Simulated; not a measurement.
**Molecular dynamics of SnH$_{3}$Cl$_{3}$O (part 1 of 5)**

SnH$_{3}$Cl$_{3}$O, computed with RKS PBE/def2-SVP.

It belongs to a series of runs on one base structure; here: dynamics from the highest image of the converged band. Figures and captions count atoms from 1; the log counts them from 0 in places.

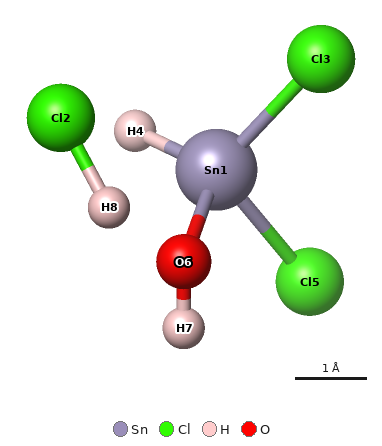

Figure 1. The starting structure (ball-and-stick view, seen at a tilt; atoms are numbered from 1 in the order of the input). Sticks mark near contacts. Bond lengths as drawn: Cl–H 1.45 Å, Cl–Sn 2.34 to 2.38 Å, H–O 0.98 Å, H–Sn 1.71 Å and O–Sn 2.08 Å.

### Input
```yaml
crystal:
  periodic: [false, false, false]
  atoms:
    - { symbol: Sn, position_ang: [0.152102, -0.350348, -0.191833] }
    - { symbol: Cl, position_ang: [0.847135, 0.317499, 2.602367] }
    - { symbol: Cl, position_ang: [2.141146, 0.517793, -1.073039] }
    - { symbol: H, position_ang: [-1.103123, 0.753131, 0.177976] }
    - { symbol: Cl, position_ang: [-0.746742, -1.796892, -1.854595] }
    - { symbol: O, position_ang: [0.706786, -1.904156, 1.071288] }
    - { symbol: H, position_ang: [0.149302, -2.705265, 0.98067] }
    - { symbol: H, position_ang: [0.795495, -1.055262, 2.139666] }
basis:
  gaussian: { orbitals: def2-SVP }
hamiltonian:
  xc: pbe
md:
  timestep: 0.5
  n_steps: 200
  ensemble: nve
  temperature: 300.0
  initial_velocities: maxwell_boltzmann
  seed: 7934
```

Launch command:
```bash
dft run input.yaml --threads 4 --pin off --max-ram 5120MiB --backend cpu --events-out ev --progress --plain --runs-dir out
```

### What the program printed
```
Engine: dft, aarch64-unknown-linux-gnu
Functional definition: PBE
  parameter kappa = 0.804
  parameter beta = 0.06672455060314922
  exchange = pbe_x(kappa = kappa, mu = beta*pi^2/3)
  correlation = pbe_c(beta = beta)
1193 factors; their error is unknown
mean field evaluation 1: about -45461.2974 eV, gradient 5.5e1 eV
mean field evaluation 2: about -45399.8945 eV, gradient 1.6e2 eV
mean field evaluation 4: about -45466.2814 eV, gradient 1.6e1 eV
mean field evaluation 8: about -45466.9299 eV, gradient 2.7e-1 eV
mean field evaluation 16: about -45466.8829 eV, gradient 1.1e-4 eV
mean field -45466.88292353 eV, -1670.8771288796 hartree, gradient 3.0e-5 eV, S^2 0.000000; 0 other end points of the search recorded, 0 dependent functions left out
the calculation of the forces begins
reference -45466.88296040 eV, -1670.8771302347 hartree; 42, 42 occupied and 67, 67 virtual orbitals, 1193 factors
md step     0: t =     0.00 fs  T =   300.0 K  F+E_penalty+E_count = -45466.88292353 eV  E_kin = 0.232668 eV  conserved = -45466.65025553 eV  (27 SCF iters)
these checks for a lower state are left out or cut short: starts, cluster_reference, orbital_swaps, neighbouring_geometries, increment
1193 factors; their error is unknown
mean field -45466.87953834 eV, -1670.8770044762 hartree, gradient 2.1e-5 eV, S^2 0.000000; 0 other end points of the search recorded, 0 dependent functions left out
the calculation of the forces begins
reference -45466.87957527 eV, -1670.8770058334 hartree; 42, 42 occupied and 67, 67 virtual orbitals, 1193 factors
md step     1: t =     0.50 fs  T =   295.8 K  F+E_penalty+E_count = -45466.87953834 eV  E_kin = 0.229391 eV  conserved = -45466.65014705 eV  (28 SCF iters)
[... from here on the SCF iterations and repeated set-up lines of each step are left out, up to the last step ...]
md step     2: t =     1.00 fs  T =   284.4 K  F+E_penalty+E_count = -45466.87049411 eV  E_kin = 0.220553 eV  conserved = -45466.64994108 eV  (28 SCF iters)
md step     3: t =     1.50 fs  T =   269.7 K  F+E_penalty+E_count = -45466.85891493 eV  E_kin = 0.209192 eV  conserved = -45466.64972287 eV  (28 SCF iters)
md step     4: t =     2.00 fs  T =   256.1 K  F+E_penalty+E_count = -45466.84818427 eV  E_kin = 0.198624 eV  conserved = -45466.64956063 eV  (28 SCF iters)
md step     5: t =     2.50 fs  T =   246.7 K  F+E_penalty+E_count = -45466.84083921 eV  E_kin = 0.191343 eV  conserved = -45466.64949603 eV  (28 SCF iters)
md step     6: t =     3.00 fs  T =   242.9 K  F+E_penalty+E_count = -45466.83789110 eV  E_kin = 0.188350 eV  conserved = -45466.64954141 eV  (28 SCF iters)
md step     7: t =     3.50 fs  T =   243.6 K  F+E_penalty+E_count = -45466.83862266 eV  E_kin = 0.188943 eV  conserved = -45466.64968000 eV  (28 SCF iters)
md step     8: t =     4.00 fs  T =   246.3 K  F+E_penalty+E_count = -45466.84087071 eV  E_kin = 0.191006 eV  conserved = -45466.64986497 eV  (28 SCF iters)
md step     9: t =     4.50 fs  T =   247.3 K  F+E_penalty+E_count = -45466.84180160 eV  E_kin = 0.191780 eV  conserved = -45466.65002168 eV  (28 SCF iters)
md step    10: t =     5.00 fs  T =   243.7 K  F+E_penalty+E_count = -45466.83909472 eV  E_kin = 0.189026 eV  conserved = -45466.65006870 eV  (28 SCF iters)
md step    11: t =     5.50 fs  T =   235.0 K  F+E_penalty+E_count = -45466.83218245 eV  E_kin = 0.182222 eV  conserved = -45466.64996065 eV  (28 SCF iters)
md step    12: t =     6.00 fs  T =   223.2 K  F+E_penalty+E_count = -45466.82287676 eV  E_kin = 0.173140 eV  conserved = -45466.64973697 eV  (28 SCF iters)
md step    13: t =     6.50 fs  T =   213.0 K  F+E_penalty+E_count = -45466.81469020 eV  E_kin = 0.165164 eV  conserved = -45466.64952615 eV  (28 SCF iters)
md step    14: t =     7.00 fs  T =   208.1 K  F+E_penalty+E_count = -45466.81085314 eV  E_kin = 0.161380 eV  conserved = -45466.64947290 eV  (28 SCF iters)
md step    15: t =     7.50 fs  T =   209.6 K  F+E_penalty+E_count = -45466.81216835 eV  E_kin = 0.162546 eV  conserved = -45466.64962274 eV  (28 SCF iters)
md step    16: t =     8.00 fs  T =   214.6 K  F+E_penalty+E_count = -45466.81633569 eV  E_kin = 0.166452 eV  conserved = -45466.64988347 eV  (28 SCF iters)
md step    17: t =     8.50 fs  T =   218.2 K  F+E_penalty+E_count = -45466.81931752 eV  E_kin = 0.169218 eV  conserved = -45466.65009990 eV  (28 SCF iters)
md step    18: t =     9.00 fs  T =   216.0 K  F+E_penalty+E_count = -45466.81767690 eV  E_kin = 0.167513 eV  conserved = -45466.65016436 eV  (28 SCF iters)
md step    19: t =     9.50 fs  T =   206.6 K  F+E_penalty+E_count = -45466.81026180 eV  E_kin = 0.160195 eV  conserved = -45466.65006666 eV  (28 SCF iters)
md step    20: t =    10.00 fs  T =   191.6 K  F+E_penalty+E_count = -45466.79844359 eV  E_kin = 0.148575 eV  conserved = -45466.64986880 eV  (28 SCF iters)
md step    21: t =    10.50 fs  T =   174.8 K  F+E_penalty+E_count = -45466.78521376 eV  E_kin = 0.135558 eV  conserved = -45466.64965559 eV  (29 SCF iters)
md step    22: t =    11.00 fs  T =   160.4 K  F+E_penalty+E_count = -45466.77387708 eV  E_kin = 0.124380 eV  conserved = -45466.64949708 eV  (29 SCF iters)
md step    23: t =    11.50 fs  T =   151.5 K  F+E_penalty+E_count = -45466.76692181 eV  E_kin = 0.117486 eV  conserved = -45466.64943621 eV  (29 SCF iters)
md step    24: t =    12.00 fs  T =   149.3 K  F+E_penalty+E_count = -45466.76531402 eV  E_kin = 0.115828 eV  conserved = -45466.64948586 eV  (29 SCF iters)
md step    25: t =    12.50 fs  T =   153.0 K  F+E_penalty+E_count = -45466.76827391 eV  E_kin = 0.118643 eV  conserved = -45466.64963129 eV  (29 SCF iters)
md step    26: t =    13.00 fs  T =   159.5 K  F+E_penalty+E_count = -45466.77352783 eV  E_kin = 0.123700 eV  conserved = -45466.64982804 eV  (29 SCF iters)
md step    27: t =    13.50 fs  T =   165.1 K  F+E_penalty+E_count = -45466.77804183 eV  E_kin = 0.128038 eV  conserved = -45466.65000422 eV  (28 SCF iters)
md step    28: t =    14.00 fs  T =   166.5 K  F+E_penalty+E_count = -45466.77916956 eV  E_kin = 0.129092 eV  conserved = -45466.65007739 eV  (28 SCF iters)
md step    29: t =    14.50 fs  T =   162.4 K  F+E_penalty+E_count = -45466.77592154 eV  E_kin = 0.125928 eV  conserved = -45466.64999377 eV  (28 SCF iters)
md step    30: t =    15.00 fs  T =   154.7 K  F+E_penalty+E_count = -45466.76973565 eV  E_kin = 0.119959 eV  conserved = -45466.64977661 eV  (28 SCF iters)
md step    31: t =    15.50 fs  T =   147.6 K  F+E_penalty+E_count = -45466.76402922 eV  E_kin = 0.114483 eV  conserved = -45466.64954658 eV  (27 SCF iters)
md step    32: t =    16.00 fs  T =   145.6 K  F+E_penalty+E_count = -45466.76234270 eV  E_kin = 0.112887 eV  conserved = -45466.64945596 eV  (28 SCF iters)
md step    33: t =    16.50 fs  T =   150.2 K  F+E_penalty+E_count = -45466.76605541 eV  E_kin = 0.116479 eV  conserved = -45466.64957649 eV  (28 SCF iters)
md step    34: t =    17.00 fs  T =   159.2 K  F+E_penalty+E_count = -45466.77332930 eV  E_kin = 0.123492 eV  conserved = -45466.64983705 eV  (28 SCF iters)
md step    35: t =    17.50 fs  T =   167.7 K  F+E_penalty+E_count = -45466.78016216 eV  E_kin = 0.130081 eV  conserved = -45466.65008126 eV  (28 SCF iters)
md step    36: t =    18.00 fs  T =   170.9 K  F+E_penalty+E_count = -45466.78272950 eV  E_kin = 0.132547 eV  conserved = -45466.65018261 eV  (28 SCF iters)
md step    37: t =    18.50 fs  T =   166.6 K  F+E_penalty+E_count = -45466.77934028 eV  E_kin = 0.129230 eV  conserved = -45466.65011069 eV  (28 SCF iters)
md step    38: t =    19.00 fs  T =   156.1 K  F+E_penalty+E_count = -45466.77097993 eV  E_kin = 0.121062 eV  conserved = -45466.64991785 eV  (29 SCF iters)
md step    39: t =    19.50 fs  T =   143.0 K  F+E_penalty+E_count = -45466.76056781 eV  E_kin = 0.110879 eV  conserved = -45466.64968923 eV  (28 SCF iters)
md step    40: t =    20.00 fs  T =   131.7 K  F+E_penalty+E_count = -45466.75164729 eV  E_kin = 0.102144 eV  conserved = -45466.64950287 eV  (29 SCF iters)
md step    41: t =    20.50 fs  T =   126.0 K  F+E_penalty+E_count = -45466.74714384 eV  E_kin = 0.097733 eV  conserved = -45466.64941078 eV  (30 SCF iters)
md step    42: t =    21.00 fs  T =   127.8 K  F+E_penalty+E_count = -45466.74851341 eV  E_kin = 0.099078 eV  conserved = -45466.64943499 eV  (30 SCF iters)
md step    43: t =    21.50 fs  T =   136.4 K  F+E_penalty+E_count = -45466.75537581 eV  E_kin = 0.105808 eV  conserved = -45466.64956769 eV  (28 SCF iters)
md step    44: t =    22.00 fs  T =   149.4 K  F+E_penalty+E_count = -45466.76565411 eV  E_kin = 0.115885 eV  conserved = -45466.64976917 eV  (28 SCF iters)
md step    45: t =    22.50 fs  T =   162.8 K  F+E_penalty+E_count = -45466.77623682 eV  E_kin = 0.126269 eV  conserved = -45466.64996808 eV  (28 SCF iters)
md step    46: t =    23.00 fs  T =   172.8 K  F+E_penalty+E_count = -45466.78411633 eV  E_kin = 0.134039 eV  conserved = -45466.65007775 eV  (28 SCF iters)
md step    47: t =    23.50 fs  T =   177.5 K  F+E_penalty+E_count = -45466.78772940 eV  E_kin = 0.137696 eV  conserved = -45466.65003331 eV  (28 SCF iters)
md step    48: t =    24.00 fs  T =   178.0 K  F+E_penalty+E_count = -45466.78789723 eV  E_kin = 0.138053 eV  conserved = -45466.64984454 eV  (28 SCF iters)
md step    49: t =    24.50 fs  T =   177.9 K  F+E_penalty+E_count = -45466.78759831 eV  E_kin = 0.137979 eV  conserved = -45466.64961916 eV  (28 SCF iters)
md step    50: t =    25.00 fs  T =   181.5 K  F+E_penalty+E_count = -45466.79028818 eV  E_kin = 0.140778 eV  conserved = -45466.64951051 eV  (28 SCF iters)
md step    51: t =    25.50 fs  T =   190.8 K  F+E_penalty+E_count = -45466.79760170 eV  E_kin = 0.147998 eV  conserved = -45466.64960385 eV  (28 SCF iters)
md step    52: t =    26.00 fs  T =   204.0 K  F+E_penalty+E_count = -45466.80809574 eV  E_kin = 0.158251 eV  conserved = -45466.64984435 eV  (28 SCF iters)
md step    53: t =    26.50 fs  T =   216.6 K  F+E_penalty+E_count = -45466.81806170 eV  E_kin = 0.167980 eV  conserved = -45466.65008196 eV  (28 SCF iters)
md step    54: t =    27.00 fs  T =   223.8 K  F+E_penalty+E_count = -45466.82376063 eV  E_kin = 0.173573 eV  conserved = -45466.65018776 eV  (28 SCF iters)
md step    55: t =    27.50 fs  T =   223.4 K  F+E_penalty+E_count = -45466.82341927 eV  E_kin = 0.173295 eV  conserved = -45466.65012430 eV  (28 SCF iters)
md step    56: t =    28.00 fs  T =   216.5 K  F+E_penalty+E_count = -45466.81787378 eV  E_kin = 0.167934 eV  conserved = -45466.64993973 eV  (29 SCF iters)
md step    57: t =    28.50 fs  T =   206.5 K  F+E_penalty+E_count = -45466.80989666 eV  E_kin = 0.160179 eV  conserved = -45466.64971777 eV  (29 SCF iters)
md step    58: t =    29.00 fs  T =   197.8 K  F+E_penalty+E_count = -45466.80291619 eV  E_kin = 0.153381 eV  conserved = -45466.64953561 eV  (29 SCF iters)
md step    59: t =    29.50 fs  T =   193.9 K  F+E_penalty+E_count = -45466.79979008 eV  E_kin = 0.150347 eV  conserved = -45466.64944349 eV  (28 SCF iters)
md step    60: t =    30.00 fs  T =   196.6 K  F+E_penalty+E_count = -45466.80197612 eV  E_kin = 0.152514 eV  conserved = -45466.64946238 eV  (28 SCF iters)
md step    61: t =    30.50 fs  T =   205.8 K  F+E_penalty+E_count = -45466.80918234 eV  E_kin = 0.159598 eV  conserved = -45466.64958419 eV  (28 SCF iters)
md step    62: t =    31.00 fs  T =   218.8 K  F+E_penalty+E_count = -45466.81949810 eV  E_kin = 0.169726 eV  conserved = -45466.64977255 eV  (28 SCF iters)
md step    63: t =    31.50 fs  T =   232.1 K  F+E_penalty+E_count = -45466.82999823 eV  E_kin = 0.180035 eV  conserved = -45466.64996340 eV  (28 SCF iters)
md step    64: t =    32.00 fs  T =   242.0 K  F+E_penalty+E_count = -45466.83778129 eV  E_kin = 0.187706 eV  conserved = -45466.65007506 eV  (28 SCF iters)
md step    65: t =    32.50 fs  T =   246.5 K  F+E_penalty+E_count = -45466.84123596 eV  E_kin = 0.191194 eV  conserved = -45466.65004180 eV  (28 SCF iters)
md step    66: t =    33.00 fs  T =   246.5 K  F+E_penalty+E_count = -45466.84101420 eV  E_kin = 0.191153 eV  conserved = -45466.64986106 eV  (28 SCF iters)
md step    67: t =    33.50 fs  T =   245.5 K  F+E_penalty+E_count = -45466.83999120 eV  E_kin = 0.190366 eV  conserved = -45466.64962531 eV  (28 SCF iters)
md step    68: t =    34.00 fs  T =   248.0 K  F+E_penalty+E_count = -45466.84180510 eV  E_kin = 0.192319 eV  conserved = -45466.64948576 eV  (27 SCF iters)
md step    69: t =    34.50 fs  T =   256.6 K  F+E_penalty+E_count = -45466.84857883 eV  E_kin = 0.199032 eV  conserved = -45466.64954702 eV  (28 SCF iters)
md step    70: t =    35.00 fs  T =   270.2 K  F+E_penalty+E_count = -45466.85937246 eV  E_kin = 0.209592 eV  conserved = -45466.64978069 eV  (28 SCF iters)
md step    71: t =    35.50 fs  T =   284.4 K  F+E_penalty+E_count = -45466.87060514 eV  E_kin = 0.220558 eV  conserved = -45466.65004699 eV  (28 SCF iters)
md step    72: t =    36.00 fs  T =   293.9 K  F+E_penalty+E_count = -45466.87813656 eV  E_kin = 0.227934 eV  conserved = -45466.65020241 eV  (28 SCF iters)
md step    73: t =    36.50 fs  T =   295.6 K  F+E_penalty+E_count = -45466.87945996 eV  E_kin = 0.229274 eV  conserved = -45466.65018579 eV  (28 SCF iters)
md step    74: t =    37.00 fs  T =   289.7 K  F+E_penalty+E_count = -45466.87469999 eV  E_kin = 0.224672 eV  conserved = -45466.65002807 eV  (28 SCF iters)
md step    75: t =    37.50 fs  T =   279.0 K  F+E_penalty+E_count = -45466.86621350 eV  E_kin = 0.216406 eV  conserved = -45466.64980761 eV  (28 SCF iters)
md step    76: t =    38.00 fs  T =   267.9 K  F+E_penalty+E_count = -45466.85740193 eV  E_kin = 0.207796 eV  conserved = -45466.64960617 eV  (28 SCF iters)
md step    77: t =    38.50 fs  T =   260.4 K  F+E_penalty+E_count = -45466.85142405 eV  E_kin = 0.201940 eV  conserved = -45466.64948356 eV  (28 SCF iters)
md step    78: t =    39.00 fs  T =   258.8 K  F+E_penalty+E_count = -45466.85022249 eV  E_kin = 0.200752 eV  conserved = -45466.64947080 eV  (27 SCF iters)
md step    79: t =    39.50 fs  T =   263.6 K  F+E_penalty+E_count = -45466.85400742 eV  E_kin = 0.204437 eV  conserved = -45466.64957042 eV  (28 SCF iters)
md step    80: t =    40.00 fs  T =   272.7 K  F+E_penalty+E_count = -45466.86122273 eV  E_kin = 0.211469 eV  conserved = -45466.64975401 eV  (28 SCF iters)
md step    81: t =    40.50 fs  T =   282.4 K  F+E_penalty+E_count = -45466.86901549 eV  E_kin = 0.219052 eV  conserved = -45466.64996312 eV  (28 SCF iters)
md step    82: t =    41.00 fs  T =   288.9 K  F+E_penalty+E_count = -45466.87419068 eV  E_kin = 0.224076 eV  conserved = -45466.65011483 eV  (28 SCF iters)
md step    83: t =    41.50 fs  T =   289.3 K  F+E_penalty+E_count = -45466.87450337 eV  E_kin = 0.224372 eV  conserved = -45466.65013158 eV  (28 SCF iters)
md step    84: t =    42.00 fs  T =   283.5 K  F+E_penalty+E_count = -45466.86982842 eV  E_kin = 0.219842 eV  conserved = -45466.64998675 eV  (28 SCF iters)
md step    85: t =    42.50 fs  T =   274.3 K  F+E_penalty+E_count = -45466.86249498 eV  E_kin = 0.212749 eV  conserved = -45466.64974640 eV  (28 SCF iters)
md step    86: t =    43.00 fs  T =   266.5 K  F+E_penalty+E_count = -45466.85622286 eV  E_kin = 0.206670 eV  conserved = -45466.64955239 eV  (28 SCF iters)
md step    87: t =    43.50 fs  T =   263.6 K  F+E_penalty+E_count = -45466.85397264 eV  E_kin = 0.204442 eV  conserved = -45466.64953029 eV  (28 SCF iters)
md step    88: t =    44.00 fs  T =   266.1 K  F+E_penalty+E_count = -45466.85608002 eV  E_kin = 0.206389 eV  conserved = -45466.64969053 eV  (28 SCF iters)
md step    89: t =    44.50 fs  T =   271.0 K  F+E_penalty+E_count = -45466.86010308 eV  E_kin = 0.210183 eV  conserved = -45466.64992040 eV  (28 SCF iters)
md step    90: t =    45.00 fs  T =   273.9 K  F+E_penalty+E_count = -45466.86249092 eV  E_kin = 0.212415 eV  conserved = -45466.65007609 eV  (28 SCF iters)
md step    91: t =    45.50 fs  T =   271.6 K  F+E_penalty+E_count = -45466.86075577 eV  E_kin = 0.210676 eV  conserved = -45466.65007964 eV  (28 SCF iters)
md step    92: t =    46.00 fs  T =   264.0 K  F+E_penalty+E_count = -45466.85471425 eV  E_kin = 0.204770 eV  conserved = -45466.64994452 eV  (28 SCF iters)
md step    93: t =    46.50 fs  T =   253.5 K  F+E_penalty+E_count = -45466.84635265 eV  E_kin = 0.196612 eV  conserved = -45466.64974097 eV  (28 SCF iters)
md step    94: t =    47.00 fs  T =   244.0 K  F+E_penalty+E_count = -45466.83878445 eV  E_kin = 0.189236 eV  conserved = -45466.64954885 eV  (28 SCF iters)
md step    95: t =    47.50 fs  T =   239.3 K  F+E_penalty+E_count = -45466.83500139 eV  E_kin = 0.185572 eV  conserved = -45466.64942920 eV  (28 SCF iters)
md step    96: t =    48.00 fs  T =   241.7 K  F+E_penalty+E_count = -45466.83688273 eV  E_kin = 0.187467 eV  conserved = -45466.64941541 eV  (28 SCF iters)
md step    97: t =    48.50 fs  T =   251.6 K  F+E_penalty+E_count = -45466.84464040 eV  E_kin = 0.195127 eV  conserved = -45466.64951343 eV  (28 SCF iters)
md step    98: t =    49.00 fs  T =   266.9 K  F+E_penalty+E_count = -45466.85672917 eV  E_kin = 0.207029 eV  conserved = -45466.64969970 eV  (28 SCF iters)
md step    99: t =    49.50 fs  T =   284.1 K  F+E_penalty+E_count = -45466.87023865 eV  E_kin = 0.220317 eV  conserved = -45466.64992124 eV  (29 SCF iters)
md step   100: t =    50.00 fs  T =   298.7 K  F+E_penalty+E_count = -45466.88176608 eV  E_kin = 0.231667 eV  conserved = -45466.65009867 eV  (29 SCF iters)
md step   101: t =    50.50 fs  T =   307.5 K  F+E_penalty+E_count = -45466.88867169 eV  E_kin = 0.238522 eV  conserved = -45466.65014964 eV  (29 SCF iters)
md step   102: t =    51.00 fs  T =   309.8 K  F+E_penalty+E_count = -45466.89032892 eV  E_kin = 0.240295 eV  conserved = -45466.65003383 eV  (29 SCF iters)
md step   103: t =    51.50 fs  T =   308.0 K  F+E_penalty+E_count = -45466.88866482 eV  E_kin = 0.238862 eV  conserved = -45466.64980236 eV  (29 SCF iters)
md step   104: t =    52.00 fs  T =   306.5 K  F+E_penalty+E_count = -45466.88730436 eV  E_kin = 0.237709 eV  conserved = -45466.64959580 eV  (29 SCF iters)
md step   105: t =    52.50 fs  T =   309.3 K  F+E_penalty+E_count = -45466.88941891 eV  E_kin = 0.239860 eV  conserved = -45466.64955869 eV  (28 SCF iters)
md step   106: t =    53.00 fs  T =   317.0 K  F+E_penalty+E_count = -45466.89557482 eV  E_kin = 0.245850 eV  conserved = -45466.64972513 eV  (28 SCF iters)
md step   107: t =    53.50 fs  T =   326.5 K  F+E_penalty+E_count = -45466.90323949 eV  E_kin = 0.253253 eV  conserved = -45466.64998628 eV  (28 SCF iters)
md step   108: t =    54.00 fs  T =   332.9 K  F+E_penalty+E_count = -45466.90838724 eV  E_kin = 0.258207 eV  conserved = -45466.65018064 eV  (28 SCF iters)
md step   109: t =    54.50 fs  T =   332.3 K  F+E_penalty+E_count = -45466.90793976 eV  E_kin = 0.257734 eV  conserved = -45466.65020567 eV  (28 SCF iters)
md step   110: t =    55.00 fs  T =   324.0 K  F+E_penalty+E_count = -45466.90137335 eV  E_kin = 0.251310 eV  conserved = -45466.65006309 eV  (28 SCF iters)
md step   111: t =    55.50 fs  T =   310.7 K  F+E_penalty+E_count = -45466.89078087 eV  E_kin = 0.240956 eV  conserved = -45466.64982503 eV  (28 SCF iters)
md step   112: t =    56.00 fs  T =   296.8 K  F+E_penalty+E_count = -45466.87980167 eV  E_kin = 0.230218 eV  conserved = -45466.64958326 eV  (28 SCF iters)
md step   113: t =    56.50 fs  T =   287.3 K  F+E_penalty+E_count = -45466.87219711 eV  E_kin = 0.222785 eV  conserved = -45466.64941258 eV  (28 SCF iters)
```

Cost: the PBE/def2-SVP dynamics run behind this (8 atoms in its input) needed 3.9 min of wall time on 4 threads of Arm Neoverse V2, with a peak memory of 0.16 GiB. The host was shared with other jobs. The program was a development build.
